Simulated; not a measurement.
# Run report: CH$_{9}$BOSi, geometry relaxation (part 2 of 3)

CH$_{9}$BOSi; RKS PBE0-D4/def2-TZVP. The geometry is a transition state displaced along its imaginary mode. The reaction was set up to form B1–Si7 and O2–H6 and to break B1–O2 and H6–Si7 (atoms counted from 1 in the order of the input); sticks are drawn by distance alone.

Geometry of the input (Å):
```
B  -0.6864  -0.0162  0.6805
O  0.4767  0.7372  1.1138
C  0.7802  1.8260  0.2939
H  -1.2211  -0.7280  1.5218
H  -1.4754  0.4978  -0.1095
H  0.4116  -0.5825  0.1634
Si -0.1848  -1.7360  -0.7494
H  1.7441  2.2371  0.6041
H  -0.0059  2.5764  0.4153
H  0.8467  1.5791  -0.7832
H  0.6605  -2.8354  -0.2342
H  -1.6019  -2.2007  -0.8071
H  0.2556  -1.3547  -2.1092
```

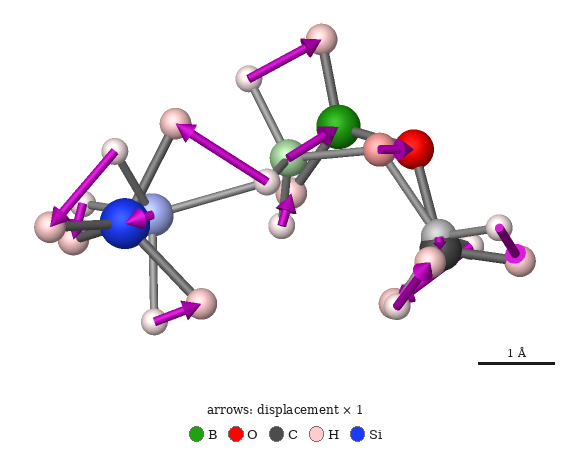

Start (faint) and end (solid) with the displacements as pink arrows, at true length (ball-and-stick view, seen at a tilt). The two geometries are laid on each other by the best rigid fit. After 82 geometry steps the energy has fallen by 116.9 kJ/mol. The largest force component goes from 1.2 to 0.0028 eV/Å. The line search rejected the trial steps at points 7, 14, 18, 27, 32, 39, 54, 61 and more (counted from 0) and went back. H6 moves most after the best rigid fit: 1.45 Å. Largest moves by element: H 1.45 Å, B 0.86 Å, O 0.55 Å, Si 0.44 Å, C 0.17 Å. Among the contacts that change: B1–H6 1.339 → 2.788 Å, B1–O2 1.452 → 1.339 Å, H6–Si7 1.587 → 1.486 Å, B1–H4 1.225 → 1.196 Å. Bonds break: B1–H6 (1.34 → 2.79 Å). Among the angles that change: H6–Si7–H12 127.2° → 109.7°, H6–Si7–H11 97.2° → 109.2°, H4–B1–H5 113.8° → 122.7°. (Atoms are counted from 1 in the order of the input.)

```
mean field -11778.29817200 eV, -432.8444742036 hartree, gradient 6.6e-5 eV, S^2 0.000000; 1 other end points of the search recorded, 0 dependent functions left out
the calculation of the forces begins
reference -11778.29821037 eV, -432.8444756138 hartree; 21, 21 occupied and 163, 163 virtual orbitals, 1164 factors
Total energy: -11778.46292872 eV, -432.8505289016 hartree
Atom 0 at    -0.801046     0.514101     1.332812 Å, force    -0.000770    -0.001403    -0.001248 eV/Å
Atom 1 at     0.317198     1.249078     1.294532 Å, force     0.000029     0.000541    -0.001880 eV/Å
Atom 2 at     0.732289     1.931618     0.128859 Å, force    -0.000326    -0.001451    -0.001557 eV/Å
Atom 3 at    -1.062593    -0.028234     2.366465 Å, force    -0.000303     0.000845    -0.001205 eV/Å
Atom 4 at    -1.504188     0.430055     0.357607 Å, force     0.001432     0.000554     0.002785 eV/Å
Atom 5 at     0.161642    -1.955256     0.469265 Å, force    -0.000190    -0.000118    -0.001069 eV/Å
Atom 6 at    -0.050311    -2.087180    -0.995417 Å, force    -0.001180     0.000546    -0.000294 eV/Å
Atom 7 at     0.843371     2.991912     0.363231 Å, force     0.000293     0.000029    -0.000066 eV/Å
Atom 8 at     0.009097     1.808776    -0.682300 Å, force     0.001582    -0.000063     0.002302 eV/Å
Atom 9 at     1.700915     1.537866    -0.185665 Å, force    -0.001888     0.001009     0.000948 eV/Å
Atom 10 at     0.669755    -3.289412    -1.487379 Å, force    -0.000360     0.000563     0.000314 eV/Å
Atom 11 at    -1.500032    -2.220526    -1.281038 Å, force     0.002256     0.000040     0.000312 eV/Å
Atom 12 at     0.483904    -0.882797    -1.680973 Å, force    -0.000574    -0.001092     0.000658 eV/Å
Dipole moment:     0.098700     0.152932    -0.278450 e Å
```

### Trajectory as extended XYZ (Å, eV, eV/Å), 37 of the 83 frames kept, from step=1 to step=83
```
13
Properties=species:S:1:pos:R:3:forces:R:3 step=1 energy=-11777.25154
B    -0.6864   -0.0162    0.6805   -0.1793   0.6226   0.8725
O     0.4767    0.7372    1.1138   -0.6182   0.4849   0.5581
C     0.7802    1.8260    0.2939    0.0589   0.3701  -0.0330
H    -1.2211   -0.7280    1.5218    0.4124   0.1224  -0.3208
H    -1.4754    0.4978   -0.1095    0.4607  -0.2355   0.0615
H     0.4116   -0.5825    0.1634   -0.4375  -1.2006  -0.9164
Si   -0.1848   -1.7360   -0.7494   -0.0120  -0.5754  -0.4200
H     1.7441    2.2371    0.6041   -0.0603   0.0528   0.0067
H    -0.0059    2.5764    0.4153    0.1022   0.2693  -0.1703
H     0.8467    1.5791   -0.7832   -0.0280  -0.1518   0.2365
H     0.6605   -2.8354   -0.2342    0.0649  -0.1155  -0.0106
H    -1.6019   -2.2007   -0.8071    0.1905   0.3233   0.2151
H     0.2556   -1.3547   -2.1092    0.0457   0.0334  -0.0791
13
Properties=species:S:1:pos:R:3:forces:R:3 step=3 energy=-11777.92781
B    -0.6298    0.0259    0.7606    0.1834   1.5941   1.0275
O     0.3148    0.9683    1.2757   -0.7409  -0.7069  -0.9313
C     0.7576    1.9445    0.3536   -0.1573   0.0777  -0.3761
H    -1.0660   -0.7530    1.5603    0.0353  -0.1121   0.0272
H    -1.3695    0.3891   -0.1291    0.0605  -0.0496  -0.0549
H     0.3389   -0.7652    0.0489    0.3762  -0.3835  -0.2759
Si   -0.1750   -1.8743   -0.8545   -0.1423  -0.0936   0.0143
H     1.6617    2.4098    0.7604   -0.1236   0.0008  -0.0592
H    -0.0115    2.7371    0.1755    0.4318  -0.5454   0.1491
H     1.0153    1.4906   -0.6384   -0.1389   0.2847   0.6052
H     0.6178   -3.0490   -0.4078   -0.0461   0.0007  -0.0996
H    -1.6386   -2.0730   -0.6747    0.2874  -0.0140  -0.0579
H     0.1843   -1.4507   -2.2304   -0.0256  -0.0530   0.0315
13
Properties=species:S:1:pos:R:3:forces:R:3 step=6 energy=-11778.37180
B    -0.8181    0.4103    0.9875    0.1310  -0.2898  -0.3070
O     0.2620    1.1359    1.2931    0.0539   0.1526   0.2893
C     0.7741    2.0980    0.3982    0.0622   0.1120  -0.0502
H    -1.1721   -0.4169    1.7560   -0.1308  -0.0880   0.3741
H    -1.3798    0.5360   -0.0614   -0.1458   0.2392  -0.1405
H     0.4738   -1.1973   -0.0152    0.1432   0.0312   0.0166
Si   -0.0919   -2.1671   -0.9781    0.2619  -0.2640  -0.1432
H     1.6326    2.5810    0.8640    0.0145  -0.0286   0.0383
H     0.0269    2.8560    0.1685   -0.1035   0.0907  -0.0238
H     1.0919    1.6287   -0.5321    0.0594  -0.0771  -0.1084
H     0.6259   -3.4737   -0.8207   -0.1510   0.1921  -0.0216
H    -1.5283   -2.3174   -0.6911   -0.1817  -0.0789   0.0080
H     0.1031   -1.6733   -2.3685   -0.0134   0.0084   0.0684
13
Properties=species:S:1:pos:R:3:forces:R:3 step=8 energy=-11778.37534 accepted=F
B    -0.8691    0.5620    1.1305   -0.2361  -0.5050  -0.5890
O     0.2022    1.3033    1.4164    0.3305   0.2076  -0.0588
C     0.7831    2.1586    0.4391   -0.1344   0.0852  -0.0518
H    -1.1872   -0.2824    1.9305   -0.1030   0.3029  -0.0301
H    -1.4246    0.6815    0.0420    0.1108   0.0160   0.4911
H     0.4586   -1.2692   -0.2046    0.1614   0.0925   0.1014
Si   -0.0649   -2.3157   -1.1029   -0.0487  -0.2655  -0.1926
H     1.6277    2.6676    0.9054   -0.0206  -0.0330  -0.0284
H     0.0620    2.9116    0.0903    0.1082  -0.1894   0.0634
H     1.1402    1.5746   -0.4212   -0.0789   0.1170   0.1988
H     0.6864   -3.5968   -0.9101   -0.1072   0.2086   0.0188
H    -1.5043   -2.5146   -0.7950    0.0310  -0.0353  -0.0251
H     0.0899   -1.8804   -2.5202   -0.0131  -0.0016   0.1024
13
Properties=species:S:1:pos:R:3:forces:R:3 step=10 energy=-11778.41236
B    -0.8622    0.5028    1.0661   -0.0157  -0.0013   0.0734
O     0.2311    1.2215    1.3604    0.0258  -0.0358  -0.0410
C     0.7746    2.1301    0.4182   -0.0099   0.0312   0.0151
H    -1.2296   -0.2848    1.8882   -0.0195   0.0073   0.0166
H    -1.4502    0.6741    0.0310    0.0056   0.0019  -0.0475
H     0.5644   -1.2869   -0.1336    0.0108   0.0039   0.0018
Si   -0.0525   -2.2705   -1.0605    0.0127  -0.0590  -0.0345
H     1.6258    2.6264    0.8839   -0.0024   0.0059   0.0014
H     0.0359    2.8803    0.1263   -0.0038  -0.0051  -0.0042
H     1.1151    1.5983   -0.4733    0.0129   0.0000  -0.0077
H     0.6404   -3.5781   -0.9104   -0.0233   0.0421  -0.0043
H    -1.4925   -2.4239   -0.7381    0.0094   0.0061   0.0057
H     0.0996   -1.7894   -2.4584   -0.0028   0.0027   0.0251
13
Properties=species:S:1:pos:R:3:forces:R:3 step=12 energy=-11778.41686
B    -0.8935    0.5275    1.0754   -0.0301   0.0028  -0.0524
O     0.2237    1.2114    1.3594    0.0184   0.0049   0.0007
C     0.7834    2.1209    0.4281    0.0565   0.0897  -0.0781
H    -1.3017   -0.2204    1.9166    0.0143  -0.0039  -0.0246
H    -1.4547    0.6887    0.0186    0.0139  -0.0027   0.0664
H     0.6940   -1.3290   -0.1974   -0.0314  -0.0399  -0.0457
Si   -0.0375   -2.2846   -1.0761   -0.0344   0.0562   0.0311
H     1.5442    2.7097    0.9509   -0.1296  -0.0720  -0.0933
H     0.0131    2.7909    0.0261    0.1349  -0.0852   0.0336
H     1.2587    1.5812   -0.4020   -0.0751   0.0617   0.1477
H     0.6227   -3.6120   -1.0049   -0.0005  -0.0071  -0.0006
H    -1.4477   -2.3952   -0.6173    0.0623  -0.0009  -0.0191
H    -0.0046   -1.7890   -2.4773    0.0010  -0.0036   0.0344
13
Properties=species:S:1:pos:R:3:forces:R:3 step=15 energy=-11778.41639 accepted=F
B    -0.8917    0.5276    1.1068   -0.0042  -0.0281   0.0818
O     0.2469    1.1889    1.3525    0.0259   0.0475  -0.0870
C     0.8111    2.0809    0.4083    0.1675   0.2599  -0.2312
H    -1.2614   -0.2417    1.9448   -0.0060  -0.0050   0.0134
H    -1.5106    0.7210    0.0946    0.0009   0.0330  -0.0554
H     0.6908   -1.3171   -0.2060    0.0302   0.0333   0.0368
Si   -0.0643   -2.2436   -1.0838    0.0495  -0.0686  -0.0428
H     1.3014    2.9048    0.9696   -0.2688  -0.4625  -0.3996
H     0.0295    2.4962   -0.2688    0.5082  -0.2506   0.3648
H     1.5749    1.5349   -0.1898   -0.4193   0.4038   0.3195
H     0.6019   -3.5729   -1.0799   -0.0143   0.0340   0.0002
H    -1.4506   -2.3776   -0.5837   -0.0628  -0.0043   0.0209
H    -0.0778   -1.7014   -2.4647   -0.0067   0.0078  -0.0214
13
Properties=species:S:1:pos:R:3:forces:R:3 step=17 energy=-11778.43418
B    -0.8955    0.5168    1.1125   -0.0702   0.1580   0.0932
O     0.2454    1.1766    1.3587   -0.0068  -0.0752  -0.0611
C     0.8053    2.0531    0.4005    0.0547   0.0979  -0.0625
H    -1.2808   -0.2375    1.9574    0.0196  -0.0390  -0.0258
H    -1.5154    0.7398    0.1031    0.0274  -0.0666  -0.0075
H     0.6884   -1.2768   -0.2039   -0.0007   0.0034  -0.0027
Si   -0.0523   -2.2198   -1.0817   -0.0055  -0.0057  -0.0069
H     1.3303    2.8527    0.9336   -0.0779  -0.0977  -0.0928
H     0.0291    2.4855   -0.2453    0.1343  -0.0752   0.0843
H     1.5262    1.5035   -0.2178   -0.0764   0.1001   0.0804
H     0.6222   -3.5417   -1.0513    0.0022  -0.0051  -0.0031
H    -1.4468   -2.3563   -0.5948   -0.0014   0.0011   0.0028
H    -0.0562   -1.6959   -2.4710    0.0007   0.0043   0.0016
13
Properties=species:S:1:pos:R:3:forces:R:3 step=19 energy=-11778.44244 accepted=F
B    -0.9108    0.5583    1.1966   -0.0752  -0.0086  -0.0479
O     0.2382    1.2160    1.3926    0.0631  -0.0272  -0.0092
C     0.8246    2.0265    0.3945    0.0614   0.1206  -0.1605
H    -1.2981   -0.1495    2.0827    0.0251   0.0390  -0.0197
H    -1.5212    0.6995    0.1659    0.0172  -0.0075   0.0298
H     0.6649   -1.2641   -0.2502   -0.0069  -0.0181  -0.0161
Si   -0.0632   -2.2147   -1.1321    0.0019   0.0102   0.0317
H     1.1777    2.9531    0.8671   -0.0818  -0.1935  -0.1448
H     0.1038    2.2649   -0.4060    0.2037  -0.0699   0.2286
H     1.6873    1.4975   -0.0400   -0.2144   0.1460   0.1187
H     0.6371   -3.5234   -1.1203    0.0038  -0.0039  -0.0048
H    -1.4508   -2.3857   -0.6350    0.0022   0.0033   0.0012
H    -0.0896   -1.6784   -2.5158    0.0000   0.0097  -0.0071
13
Properties=species:S:1:pos:R:3:forces:R:3 step=21 energy=-11778.44754
B    -0.9045    0.5512    1.1763   -0.0100   0.0218   0.0150
O     0.2496    1.1987    1.3801    0.0116   0.0073  -0.0441
C     0.8255    2.0313    0.3935    0.0337   0.0539  -0.0519
H    -1.2860   -0.1603    2.0576   -0.0229  -0.0260   0.0164
H    -1.5206    0.7078    0.1530    0.0189  -0.0020  -0.0017
H     0.6888   -1.2985   -0.2280    0.0014  -0.0009   0.0063
Si   -0.0676   -2.2158   -1.1186    0.0035  -0.0110  -0.0174
H     1.1300    2.9714    0.8662   -0.0328  -0.1193  -0.0810
H     0.1147    2.2376   -0.4177    0.1075  -0.0303   0.1002
H     1.7129    1.5341   -0.0163   -0.1044   0.0937   0.0461
H     0.6113   -3.5368   -1.1480   -0.0070   0.0117  -0.0020
H    -1.4516   -2.3746   -0.6083    0.0025   0.0020   0.0048
H    -0.1025   -1.6460   -2.4899   -0.0020  -0.0010   0.0092
13
Properties=species:S:1:pos:R:3:forces:R:3 step=24 energy=-11778.45080
B    -0.9005    0.5441    1.1748    0.0522  -0.0715  -0.0430
O     0.2470    1.2034    1.3797   -0.0197   0.0024   0.0033
C     0.8296    2.0229    0.3870    0.0195   0.0399  -0.0382
H    -1.2913   -0.1616    2.0593   -0.0114   0.0438   0.0058
H    -1.4882    0.6632    0.1296   -0.0140   0.0187   0.0208
H     0.7151   -1.3322   -0.1976   -0.0045  -0.0120  -0.0124
Si   -0.0779   -2.1987   -1.1091    0.0145   0.0034   0.0009
H     1.0340    3.0058    0.8211   -0.0124  -0.0667  -0.0500
H     0.1659    2.1314   -0.4791    0.0629  -0.0056   0.0722
H     1.7758    1.5748    0.0665   -0.0763   0.0411   0.0289
H     0.5808   -3.5270   -1.2125   -0.0157   0.0213  -0.0053
H    -1.4498   -2.3578   -0.5664    0.0046  -0.0069  -0.0036
H    -0.1406   -1.5683   -2.4533    0.0003  -0.0080   0.0208
13
Properties=species:S:1:pos:R:3:forces:R:3 step=26 energy=-11778.45286
B    -0.8886    0.5290    1.1617   -0.0061   0.0099   0.0036
O     0.2446    1.2095    1.3777   -0.0192  -0.0270   0.0159
C     0.8324    2.0247    0.3854    0.0282   0.0206  -0.0459
H    -1.2988   -0.1546    2.0564    0.0268   0.0295  -0.0304
H    -1.4605    0.6302    0.1055    0.0034  -0.0142   0.0116
H     0.7318   -1.3652   -0.1721   -0.0144  -0.0188  -0.0212
Si   -0.0870   -2.1920   -1.0990    0.0180  -0.0029   0.0004
H     0.9754    3.0281    0.7943   -0.0113  -0.0412  -0.0291
H     0.2031    2.0766   -0.5101    0.0401   0.0052   0.0529
H     1.8100    1.6119    0.1190   -0.0604   0.0199   0.0205
H     0.5578   -3.5213   -1.2645   -0.0128   0.0274  -0.0010
H    -1.4490   -2.3627   -0.5353    0.0070  -0.0027  -0.0040
H    -0.1710   -1.5142   -2.4190    0.0007  -0.0058   0.0267
13
Properties=species:S:1:pos:R:3:forces:R:3 step=28 energy=-11778.45390 accepted=F
B    -0.8770    0.5255    1.1346    0.0327  -0.0035  -0.0069
O     0.2251    1.2475    1.3792   -0.0702  -0.0330  -0.0429
C     0.8405    2.0366    0.3820    0.0579   0.0642  -0.0886
H    -1.3102   -0.1289    2.0387   -0.0038   0.0197  -0.0178
H    -1.3948    0.5548    0.0440    0.0318   0.0044   0.0565
H     0.7520   -1.4710   -0.0953   -0.0322  -0.0336  -0.0569
Si   -0.1068   -2.1946   -1.0749    0.0430  -0.0142  -0.0609
H     0.8854    3.0737    0.7311    0.0057  -0.1106  -0.0491
H     0.2849    1.9906   -0.5642    0.0730   0.0048   0.1300
H     1.8620    1.6725    0.2236   -0.1255   0.0511   0.0168
H     0.5308   -3.5005   -1.4158   -0.0534   0.1210   0.0277
H    -1.4423   -2.4329   -0.4704    0.0258  -0.0005  -0.0246
H    -0.2497   -1.3733   -2.3125    0.0152  -0.0698   0.1167
13
Properties=species:S:1:pos:R:3:forces:R:3 step=31 energy=-11778.45648
B    -0.8763    0.5248    1.1362    0.0222   0.0045  -0.0022
O     0.2176    1.2579    1.3803   -0.0295  -0.0153  -0.0388
C     0.8417    2.0320    0.3758    0.0066   0.0136  -0.0151
H    -1.3160   -0.1164    2.0455   -0.0082   0.0063  -0.0029
H    -1.3824    0.5345    0.0413    0.0152   0.0021   0.0263
H     0.7417   -1.4798   -0.0770   -0.0160  -0.0105  -0.0083
Si   -0.1098   -2.1888   -1.0693    0.0228  -0.0011  -0.0352
H     0.8906    3.0704    0.7115    0.0054  -0.0273  -0.0137
H     0.2909    1.9775   -0.5691    0.0193  -0.0019   0.0399
H     1.8590    1.6616    0.2262   -0.0313   0.0153   0.0042
H     0.5424   -3.4742   -1.4374   -0.0208   0.0344   0.0106
H    -1.4452   -2.4553   -0.4794    0.0137   0.0014  -0.0047
H    -0.2540   -1.3441   -2.2847    0.0006  -0.0214   0.0399
13
Properties=species:S:1:pos:R:3:forces:R:3 step=33 energy=-11778.45617 accepted=F
B    -0.8816    0.5278    1.1513   -0.1110   0.1107   0.0510
O     0.2090    1.2682    1.3808    0.0431  -0.0211  -0.0060
C     0.8428    2.0158    0.3627   -0.0094  -0.0111   0.0012
H    -1.3440   -0.0666    2.0823    0.0428  -0.0339  -0.0330
H    -1.3881    0.5179    0.0580    0.0326  -0.0457  -0.0165
H     0.7453   -1.5054   -0.0525   -0.0091  -0.0053   0.0001
Si   -0.1016   -2.1808   -1.0709    0.0007   0.0004  -0.0100
H     0.8848    3.0626    0.6694   -0.0005  -0.0034  -0.0034
H     0.3042    1.9324   -0.5857   -0.0006  -0.0006   0.0058
H     1.8621    1.6458    0.2363    0.0034  -0.0011  -0.0023
H     0.5553   -3.4461   -1.4887    0.0019   0.0056   0.0029
H    -1.4347   -2.4798   -0.4924    0.0055   0.0047   0.0036
H    -0.2533   -1.2918   -2.2506    0.0007   0.0008   0.0067
13
Properties=species:S:1:pos:R:3:forces:R:3 step=35 energy=-11778.45767
B    -0.8902    0.5341    1.1537   -0.0286  -0.0126   0.0034
O     0.2028    1.2719    1.3784    0.0291   0.0227   0.0071
C     0.8429    2.0061    0.3541   -0.0162  -0.0088   0.0103
H    -1.3493   -0.0614    2.0854    0.0122   0.0082  -0.0185
H    -1.3799    0.4977    0.0533   -0.0025  -0.0031   0.0019
H     0.7435   -1.5191   -0.0267   -0.0067  -0.0080  -0.0103
Si   -0.1003   -2.1700   -1.0639    0.0058   0.0039  -0.0009
H     0.8852    3.0566    0.6479   -0.0002  -0.0051  -0.0035
H     0.3088    1.9118   -0.5956   -0.0027  -0.0017   0.0000
H     1.8620    1.6328    0.2374    0.0070  -0.0036  -0.0014
H     0.5616   -3.4218   -1.5154   -0.0039   0.0146   0.0042
H    -1.4308   -2.4894   -0.4896    0.0053   0.0035  -0.0063
H    -0.2564   -1.2494   -2.2192    0.0014  -0.0100   0.0139
13
Properties=species:S:1:pos:R:3:forces:R:3 step=37 energy=-11778.45815
B    -0.9055    0.5440    1.1746   -0.0365  -0.0219  -0.0007
O     0.1916    1.2811    1.3791    0.0465   0.0336   0.0074
C     0.8419    1.9778    0.3344   -0.0306  -0.0109   0.0239
H    -1.3721   -0.0201    2.1228    0.0202   0.0192  -0.0287
H    -1.3906    0.4760    0.0735   -0.0063  -0.0045   0.0050
H     0.7465   -1.5398    0.0087   -0.0104  -0.0092  -0.0173
Si   -0.0888   -2.1492   -1.0608    0.0042   0.0067   0.0016
H     0.8874    3.0376    0.5930   -0.0013  -0.0115  -0.0033
H     0.3135    1.8539   -0.6149   -0.0071  -0.0024  -0.0023
H     1.8596    1.5960    0.2370    0.0126  -0.0061  -0.0002
H     0.5822   -3.3764   -1.5641   -0.0042   0.0163   0.0066
H    -1.4202   -2.5012   -0.5077    0.0089   0.0052  -0.0077
H    -0.2455   -1.1796   -2.1756    0.0042  -0.0143   0.0157
13
Properties=species:S:1:pos:R:3:forces:R:3 step=40 energy=-11778.45853 accepted=F
B    -0.9386    0.5711    1.2247    0.0497  -0.1395  -0.0125
O     0.1833    1.2812    1.3844   -0.0074   0.0494   0.0187
C     0.8321    1.9154    0.3012   -0.0170  -0.0471   0.0282
H    -1.3967    0.0483    2.1985   -0.0279   0.0379   0.0038
H    -1.4315    0.4562    0.1314   -0.0362   0.0425   0.0070
H     0.7430   -1.5257    0.0415    0.0089  -0.0010   0.0018
Si   -0.0592   -2.1048   -1.0668    0.0098   0.0002   0.0063
H     0.9134    2.9801    0.5165    0.0117   0.0748   0.0063
H     0.2804    1.7703   -0.6305   -0.0121  -0.0071  -0.0379
H     1.8352    1.4992    0.2009    0.0356  -0.0129  -0.0134
H     0.6296   -3.3140   -1.5875   -0.0033   0.0095  -0.0003
H    -1.4028   -2.4754   -0.5603   -0.0112  -0.0032  -0.0055
H    -0.1882   -1.1019   -2.1540   -0.0006  -0.0036  -0.0024
```

A run of the PBE0-D4/def2-TZVP calculation behind this (13 atoms in its input) took 3.5 min on 4 threads of Arm Neoverse V1. Launch command: `dft run in.yaml --threads 4 --pin off --events-out ev --progress --plain --max-ram 9574MiB`. The host was shared with other jobs. The program was a development build.
